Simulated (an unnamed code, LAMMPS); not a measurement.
# Molecular dynamics of glassy 40SiO2-28Al2O3-16Li2O-16SrO (mol %) (85 atoms), part 3 of 4

Wanted: a short trajectory of glassy 40SiO2-28Al2O3-16Li2O-16SrO (mol %) (85 atoms) with its pair distributions.

unnamed code; Kohn-Sham DFT, revPBE, PAW (set soft_2), plane waves.

The cell: 10 Si, 14 Al, 8 Li, 4 Sr and 49 O. The quench rate of 6 K/ps far exceeds what a furnace or splat quench reaches. The network of bonds at the start is that of the classical potential that made the cell. Only the Γ point is sampled, in a cell whose shortest periodic width is 10 Å.

So far, density (g/cm³): step 4 (local order late in the run) 2.79.

## Step 5: Single point at the last frame

The last frame is solved once more, with the analyses that the dynamics left out.

input.yaml

```yaml
crystal:
  lattice:
    - [10.3272, 0.0, 0.0]
    - [0.0, 10.3272, 0.0]
    - [0.0, 0.0, 10.3272]
  atoms:
    - { symbol: Si, position: [0.69901, 0.33066, 0.30445] }
    - { symbol: Si, position: [0.89945, 0.54445, 0.9099] }
    - { symbol: Si, position: [0.27289, 0.29978, 0.83093] }
    - { symbol: Si, position: [0.1473, 0.51441, 0.11712] }
    - { symbol: Si, position: [0.26624, 0.72906, 0.95887] }
    - { symbol: Si, position: [0.22338, 0.27255, 0.45313] }
    - { symbol: Si, position: [0.77342, 0.99224, 0.84753] }
    - { symbol: Si, position: [0.83577, 0.67676, 0.43724] }
    - { symbol: Si, position: [0.92612, 0.93419, 0.5913] }
    - { symbol: Si, position: [0.55357, 0.99206, 0.47072] }
    - { symbol: Al, position: [0.30269, 0.56864, 0.69053] }
    - { symbol: Al, position: [0.20582, 0.82109, 0.5786] }
    - { symbol: Al, position: [0.84607, 0.09881, 0.38215] }
    - { symbol: Al, position: [0.46736, 0.45365, 0.3519] }
    - { symbol: Al, position: [0.7545, 0.26668, 0.95079] }
    - { symbol: Al, position: [0.51218, 0.08782, 0.21897] }
    - { symbol: Al, position: [0.5578, 0.84709, 0.03046] }
    - { symbol: Al, position: [0.72601, 0.6106, 0.15171] }
    - { symbol: Al, position: [0.94243, 0.07476, 0.08621] }
    - { symbol: Al, position: [0.45736, 0.31923, 0.05926] }
    - { symbol: Al, position: [0.10682, 0.54773, 0.43625] }
    - { symbol: Al, position: [0.53894, 0.67227, 0.52443] }
    - { symbol: Al, position: [0.36538, 0.06995, 0.65183] }
    - { symbol: Al, position: [0.21203, 0.21151, 0.16354] }
    - { symbol: Li, position: [0.04916, 0.73189, 0.78746] }
    - { symbol: Li, position: [0.04145, 0.30202, 0.98386] }
    - { symbol: Li, position: [0.38858, 0.78891, 0.37448] }
    - { symbol: Li, position: [0.43297, 0.60969, 0.1454] }
    - { symbol: Li, position: [0.7271, 0.88878, 0.25421] }
    - { symbol: Li, position: [0.47733, 0.78754, 0.76456] }
    - { symbol: Li, position: [0.25152, 0.03288, 0.41108] }
    - { symbol: Li, position: [0.92086, 0.34802, 0.21243] }
    - { symbol: Sr, position: [0.56344, 0.29918, 0.71567] }
    - { symbol: Sr, position: [0.95997, 0.38309, 0.66663] }
    - { symbol: Sr, position: [0.15673, 0.00701, 0.86643] }
    - { symbol: Sr, position: [0.04845, 0.83758, 0.23508] }
    - { symbol: O, position: [0.71139, 0.6433, 0.52932] }
    - { symbol: O, position: [0.19442, 0.6317, 0.56848] }
    - { symbol: O, position: [0.45462, 0.621, 0.38878] }
    - { symbol: O, position: [0.52245, 0.08985, 0.58904] }
    - { symbol: O, position: [0.32171, 0.90808, 0.67565] }
    - { symbol: O, position: [0.03427, 0.52198, 0.00193] }
    - { symbol: O, position: [0.74775, 0.1454, 0.82146] }
    - { symbol: O, position: [0.10975, 0.11005, 0.07742] }
    - { symbol: O, position: [0.13895, 0.36504, 0.16492] }
    - { symbol: O, position: [0.90388, 0.98106, 0.94655] }
    - { symbol: O, position: [0.17875, 0.17982, 0.32493] }
    - { symbol: O, position: [0.36885, 0.17239, 0.80306] }
    - { symbol: O, position: [0.10983, 0.58788, 0.25976] }
    - { symbol: O, position: [0.51256, 0.83973, 0.50758] }
    - { symbol: O, position: [0.45819, 0.62973, 0.66311] }
    - { symbol: O, position: [0.83685, 0.40069, 0.87302] }
    - { symbol: O, position: [0.62609, 0.2132, 0.21849] }
    - { symbol: O, position: [0.40078, 0.81172, 0.95184] }
    - { symbol: O, position: [0.69893, 0.0084, 0.41005] }
    - { symbol: O, position: [0.068, 0.89178, 0.66812] }
    - { symbol: O, position: [0.81065, 0.6239, 0.00306] }
    - { symbol: O, position: [0.116, 0.37686, 0.49036] }
    - { symbol: O, position: [0.14371, 0.82055, 0.99354] }
    - { symbol: O, position: [0.89875, 0.01561, 0.24231] }
    - { symbol: O, position: [0.64951, 0.9161, 0.89246] }
    - { symbol: O, position: [0.24953, 0.15469, 0.55905] }
    - { symbol: O, position: [0.93438, 0.5588, 0.46807] }
    - { symbol: O, position: [0.58386, 0.96243, 0.1482] }
    - { symbol: O, position: [0.60963, 0.38115, 0.42958] }
    - { symbol: O, position: [0.59486, 0.3111, 0.95903] }
    - { symbol: O, position: [0.20393, 0.85195, 0.40994] }
    - { symbol: O, position: [0.80731, 0.70397, 0.28343] }
    - { symbol: O, position: [0.82399, 0.92232, 0.71028] }
    - { symbol: O, position: [0.44085, 0.02702, 0.36423] }
    - { symbol: O, position: [0.23295, 0.65757, 0.82335] }
    - { symbol: O, position: [0.88565, 0.22911, 0.05794] }
    - { symbol: O, position: [0.31801, 0.40528, 0.71075] }
    - { symbol: O, position: [0.37734, 0.17242, 0.13384] }
    - { symbol: O, position: [0.31751, 0.35777, 0.97074] }
    - { symbol: O, position: [0.74823, 0.4585, 0.22332] }
    - { symbol: O, position: [0.91706, 0.8133, 0.483] }
    - { symbol: O, position: [0.58346, 0.69618, 0.10459] }
    - { symbol: O, position: [0.93768, 0.07657, 0.52306] }
    - { symbol: O, position: [0.48972, 0.43444, 0.17745] }
    - { symbol: O, position: [0.27615, 0.59636, 0.06631] }
    - { symbol: O, position: [0.34652, 0.35715, 0.41492] }
    - { symbol: O, position: [0.83236, 0.26951, 0.36268] }
    - { symbol: O, position: [0.94143, 0.60213, 0.77202] }
    - { symbol: O, position: [0.12005, 0.2717, 0.82006] }
kpoints:
  mp_grid: { grid: [1, 1, 1] }
hamiltonian:
  xc: revpbe
scf:
  occupations: { method: fermi_dirac, width: 0.025 }
output:
  forces: true
  stress: true
  populations: true
  dos:
    method: { smearing: { sigma: 0.15 } }
    de: 0.1
    projected: { site_lists: { Al: [Al], Li: [Li], O: [O], Si: [Si], Sr: [Sr] } }
  eigenvalues: true
  write_density: true
  write_potential: true
  volumetric_format: npy
  elf: true
```

Command:

```console
dft run input.yaml --threads 4 --pin off --max-ram 8192MiB --backend cpu --events-out ev --progress --plain --runs-dir out
```

Numbers of over 12 decimals in the logs are rounded to 6 here.

The program printed:

```text
[...]
Crystal: 85 atoms, lattice volume = 1101.407 Å³
Basis set: ecut = 420 eV, 21559 PW (Γ), exchange–correlation on 144×144×144 points (8 copies of the dense FFT grid, shifted against one another)
Bands: 305, of which v1, the nominal top of the filled ones, is band 220 counted from 1 (219 counted from 0)
Symmetry: 1 space group operations
[...]
k-points: 1
[...]
SCF iter   1: F=—  HF=-57749.076426 eV  |F-HF|=—  |Δ(HF+E_count)|=         —  Δρ=3.62e-3  dr2=1.61e-1  ethr=1.77e-3  ⟨swp⟩=7.0  Hψ=1553  notcnv=0  defer=53
[...]
SCF iter  10: F=-57749.078073 eV  HF=-57749.078073 eV  |F-HF|=1.11e-8  |Δ(HF+E_count)|=   8.12e-8  Δρ=1.72e-6  dr2=2.94e-8  ethr=2.27e-11  ⟨swp⟩=20.0  Hψ=2846  notcnv=0
SCF 1 converged in 10 iterations: F = -57749.078073 eV  dr2 = 2.94e-8
[...]
SCF converged after 10 iterations
Free energy (F): -57749.078073 eV
[...]
Internal energy: -57749.078073 eV  (E = F + TS)
E sigma→0 (E₀):  -57749.078073 eV
Fermi energy:    5.824470 eV
[...]
--- Forces (eV/Å), atoms counted from 1 ---
  atom   1  Si    -1.94061544     0.35036155     0.37793998
  atom   2  Si     0.75511377    -0.32584091    -0.58362712
  atom   3  Si     0.38847380     1.41773031    -1.46590656
  atom   4  Si    -1.29070256     0.84660562     0.78308703
  atom   5  Si    -0.64513409    -1.14422507     0.57114979
  atom   6  Si     0.60287083    -1.90247498    -1.33844862
  atom   7  Si     2.19261158    -0.51047394    -0.57887873
  atom   8  Si    -0.83426086    -0.21729025     1.94321985
  atom   9  Si     1.53255954    -1.41361241     0.82227749
  atom  10  Si    -0.05393015    -1.65317587    -0.16085238
  atom  11  Al     0.12740213     1.04000092     0.25861810
  atom  12  Al    -0.70582555    -0.01120181    -0.71529535
  atom  13  Al    -0.46185365     0.28660338    -0.24644035
  atom  14  Al     0.58067094    -0.67747985    -0.58721554
[...]
atom  84  O     -0.03554853    -0.63845684     0.16764443
  atom  85  O     -0.26574903    -0.44827986     0.17659448
  max |Σ_I F_I| component: 1.47e-4 eV/Å
--- Stress (GPa, compression-positive) ---
        3.475387      -1.488996      -1.449609
       -1.488999       2.153002      -0.212295
       -1.449607      -0.212292       1.141019
  P = ⅓ Tr σ = 2.2565 GPa (22.565 kbar)
--- Band table (eV) ---
[...]
--- Löwdin populations: 85 sites ---
  site symbol       q [e]
     0     Si      2.3423
     1     Si      2.3621
     2     Si      2.4050
[...]
84      O      7.0049
  spilling = 0.011063 (of n_electrons = 440.000000)
```

Elapsed: 14 s, on 4 threads of Arm Neoverse V2, shared host; peak memory 1.3 GiB.

The run gave:

| Property | Result |
| --- | --- |
| free energy | -57749.0781 eV |
| free energy per atom | -679.4009 eV/atom |
| SCF cycles | 10 |
| pressure | 2.256 GPa |
| r.m.s. force component | 0.7512 eV/Å |
| longest force | 2.806 eV/Å |
| Fermi energy | 5.824 eV |
| gap (highest filled to lowest empty level) | 4.002 eV |
| spilling of the projection | 0.01106 |

Length of the force by element:

```csv
element,coordination,atoms,mean length of the force (eV/Å),spread,least,most
Al,all,14,1.16,0.511,0.582,2.35
Li,all,8,0.469,0.239,0.239,0.919
O,all,49,1.14,0.553,0.145,2.81
Si,all,10,1.90,0.417,1.01,2.40
Sr,all,4,0.704,0.335,0.422,1.27
```

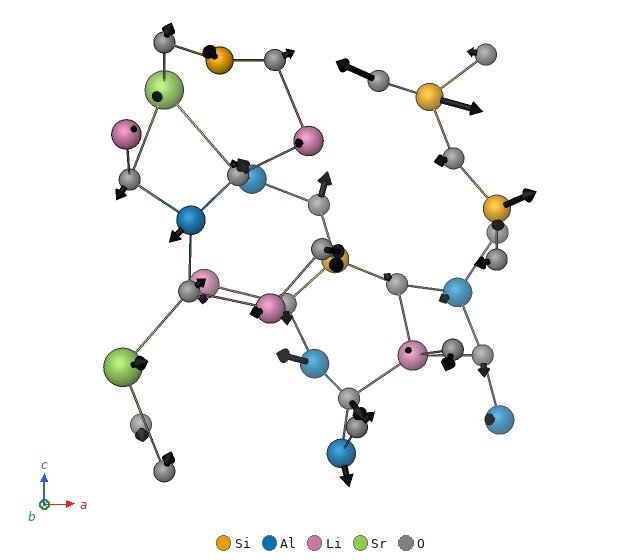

Forces as arrows; the longest in the cell is 2.81 eV/Å. Drawn is a stretch of 9 Å of the 10 Å that the cell measures along a and a slice 5 Å thick, seen along the normal of the ac plane. Bonds to atoms that aren't drawn are left out.

Löwdin charges by element (they lack the spilled electrons, 0.057 e an atom on average):

```csv
element,coordination,atoms,mean charge (e),spread,least,most
Al,all,14,1.29,0.0434,1.22,1.35
Li,all,8,0.826,0.0165,0.806,0.854
O,all,49,-0.897,0.0615,-1.09,-0.786
Si,all,10,1.67,0.0393,1.59,1.72
Sr,all,4,1.87,0.0103,1.86,1.88
```

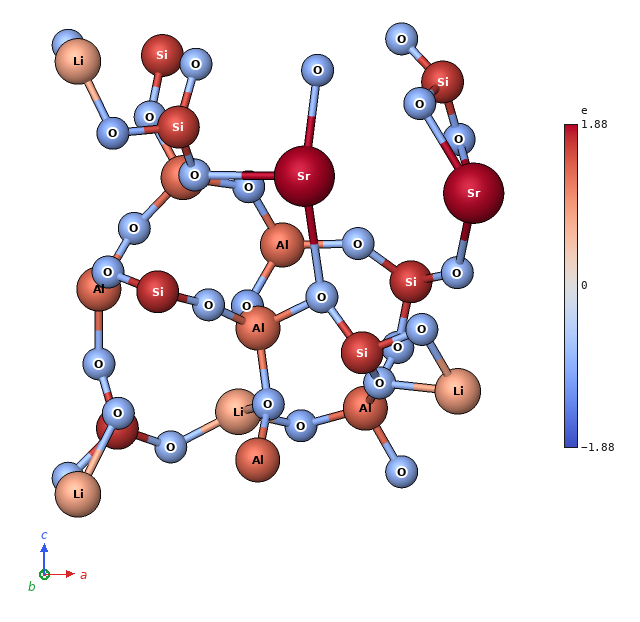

Atoms coloured by Löwdin charge. Drawn is a slice 5 Å thick, seen along the normal of the ac plane.

States in the cell by windows of 1 eV, zero at the Fermi level; the larger projections on atomic orbitals stand beside the total:

```csv
from (eV),to (eV),total,O p,Al p,Sr p
-18,-17,12.1,0.1,0.3,8.8
-17,-16,14.6,0.3,0.1,12.7
-16,-11,0.0,0.0,0.0,0.0
-11,-10,3.0,1.9,0.0,0.0
-10,-9,7.4,5.1,0.1,0.0
-9,-8,10.8,7.6,0.3,0.0
-8,-7,22.6,17.1,0.8,0.0
-7,-6,33.6,26.2,2.1,0.0
-6,-5,45.4,37.5,3.0,0.1
-5,-4,57.5,51.7,1.9,0.1
-4,-3,67.9,64.1,0.9,0.1
-3,-2,44.5,42.6,0.5,0.0
-2,-1,1.5,1.4,0.0,0.0
-1,1,0.0,0.0,0.0,0.0
1,2,1.2,0.0,0.0,0.0
2,3,0.9,0.0,0.0,0.0
3,4,9.8,0.9,1.5,0.0
4,5,25.6,2.3,4.5,0.0
```

Between -26 and -18 eV lie 95 more states.

The stored curve holds about 416 of the 440 electrons; the rest, give or take the few that broadening carries across the Fermi level, lie in deeper levels below its range.

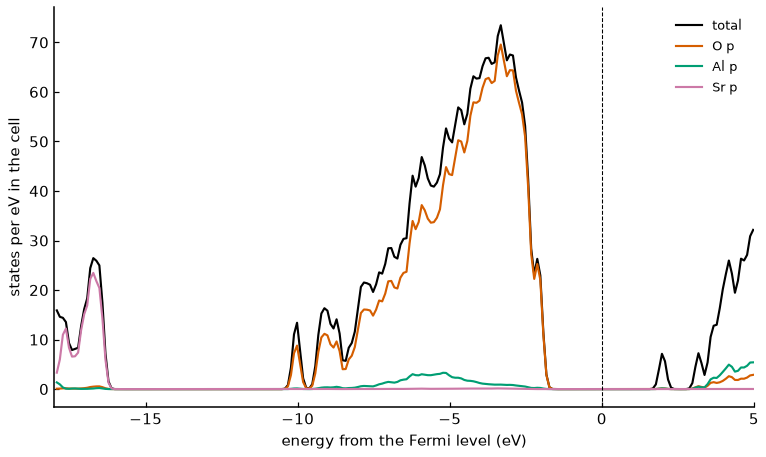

Total and projected density of states, with the broadening of the input.

The levels nearest the highest filled one (over half full), pooled over k-points and spins:

```csv
level less the highest filled one (eV),occupation
-0.388,2
-0.312,2
-0.150,2
-0.113,2
-0.05,2
0,2
4.00,0
5.19,0
5.59,0
5.72,0
5.93,0
5.96,0
```

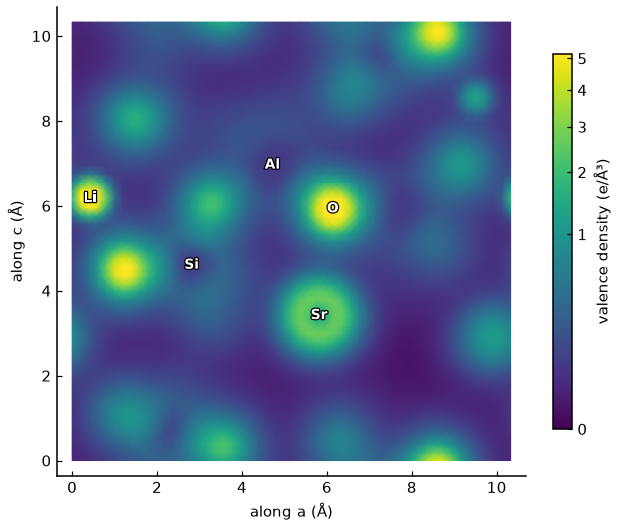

Valence density in the ac plane at fractional y = 0.300, with atoms of Si and Al and Li and Sr and O within 0.2 Å of it. It is the smooth field of the valence electrons, not physical close to the nuclei. The map starts off the cell's origin, so that atoms lie inside it. The colour scale is stretched toward low values.

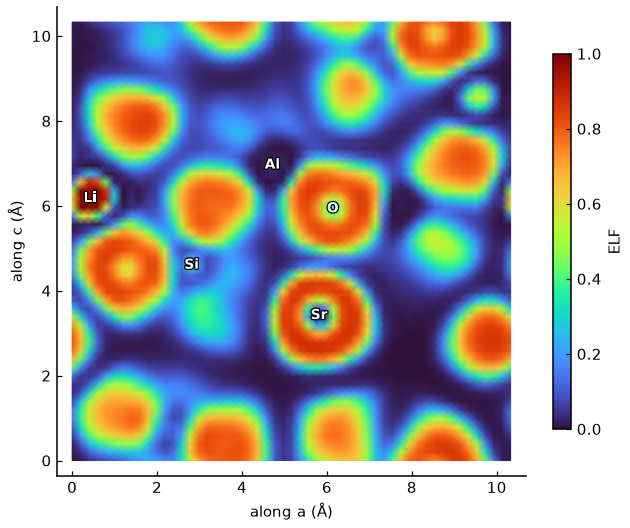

ELF in the ac plane at fractional y = 0.300, with atoms of Si and Al and Li and Sr and O within 0.2 Å of it. It is the smooth field of the valence electrons, not physical close to the nuclei. The map starts off the cell's origin, so that atoms lie inside it.

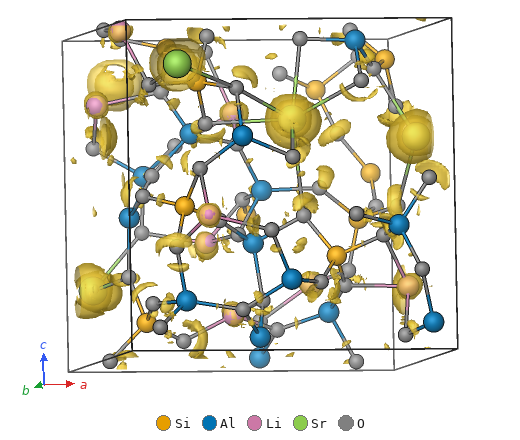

Surface of ELF = 0.85.

Mean Löwdin charges: Al +1.29, Li +0.83, O -0.90, Si +1.67, Sr +1.87 e (they miss 1.1 % of the electrons, so they add up to more than the cell's charge).

A closer look about O61, which bears the longest force: 10 atoms, nearest first, numbered in the order of the input, with positions taken from that point.

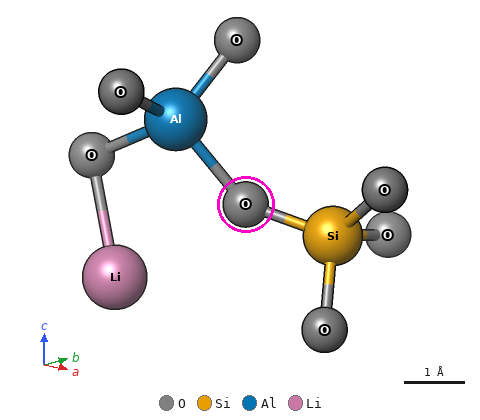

The atoms of the table, within 3.2 Å (arrows a, b, c point along x, y, z); some may hide others; the central atom is ringed.

```csv
atom,x,y,z,distance (Å),bonds,Löwdin charge (e),Fx,Fy,Fz (eV/Å)
O61,0.00,0.00,0.00,0.00,2,-0.85,-2.03,-1.64,1.02
Si7,1.28,0.79,-0.46,1.57,4,1.72,2.19,-0.51,-0.58
Al17,-0.95,-0.71,1.43,1.85,4,1.31,0.26,-0.13,-1.15
Li30,-1.78,-1.33,-1.32,2.58,3,0.85,-0.25,0.36,-0.09
O69,1.80,0.06,-1.88,2.61,2,-0.79,-0.61,0.46,-0.15
O43,1.01,2.37,-0.73,2.68,3,-0.90,-0.14,1.14,0.04
O46,2.63,0.67,0.56,2.77,3,-0.88,-0.54,0.01,0.10
O64,-0.68,0.48,2.64,2.77,3,-0.96,0.50,-1.60,-0.74
O54,-2.57,-1.08,0.61,2.85,3,-0.87,0.63,0.05,0.29
O78,-0.68,-2.27,2.19,3.23,3,-0.96,0.59,0.14,0.49
```

The column of bonds counts only the pairs O-Al within 2.19 Å, O-Si within 2.12 Å, O-Li within 2.43 Å, O-Sr within 3.18 Å; other neighbours, such as metal atoms beside each other in a compound, aren't counted, and periodic images can show an atom twice.

(Continued in part 4 of 4.)

[Logs are printed without paths, hosts, clocks, repeated set-up lines and the standing remarks that a program may print on its own settings, such as how far it seeks lower states.]

[Hosts, paths, dates, database ids (printed as entryN), source tags and the programs' standing remarks are cut or masked in the printed files.]
